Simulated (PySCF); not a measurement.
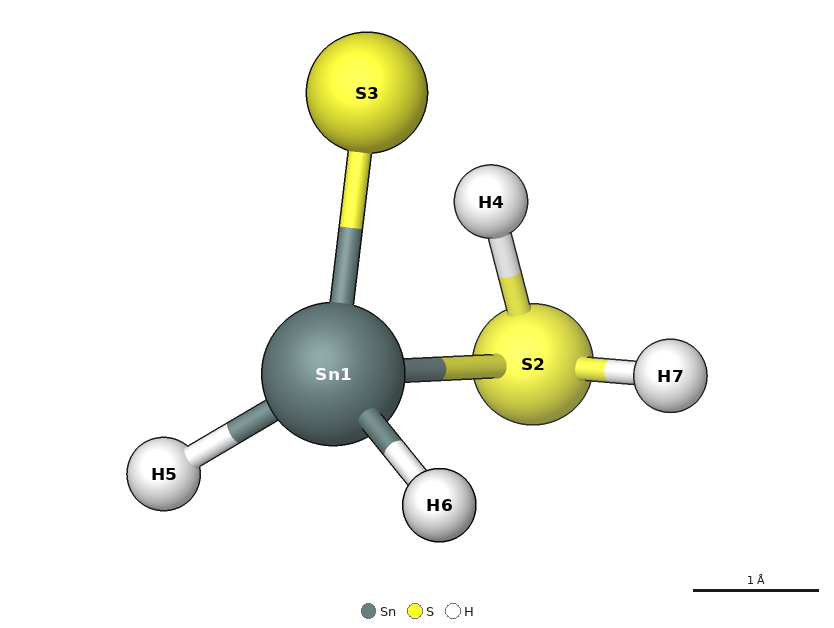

The view is orthographic, and the bar gives the scale. Computed geometry: PBE0-D4/def2-TZVP saddle-point search.

Write Cartesian coordinates in Å in the frame of the picture: x to the right, y up, z towards the viewer, origin at the mean of the atomic positions.

```xyz
7
H4S2Sn
Sn  -0.76  -0.26   0.67
S    0.84  -0.19  -1.46
S   -0.49   2.00   0.65
H    0.50   1.12  -0.88
H   -2.13  -1.07   0.02
H    0.09  -1.32   1.72
H    1.95  -0.28  -0.70
```

The calculation behind this (7 atoms in its input) needed 40 s (wall time) on 4 threads of Arm Neoverse V2. The host was shared with other jobs.
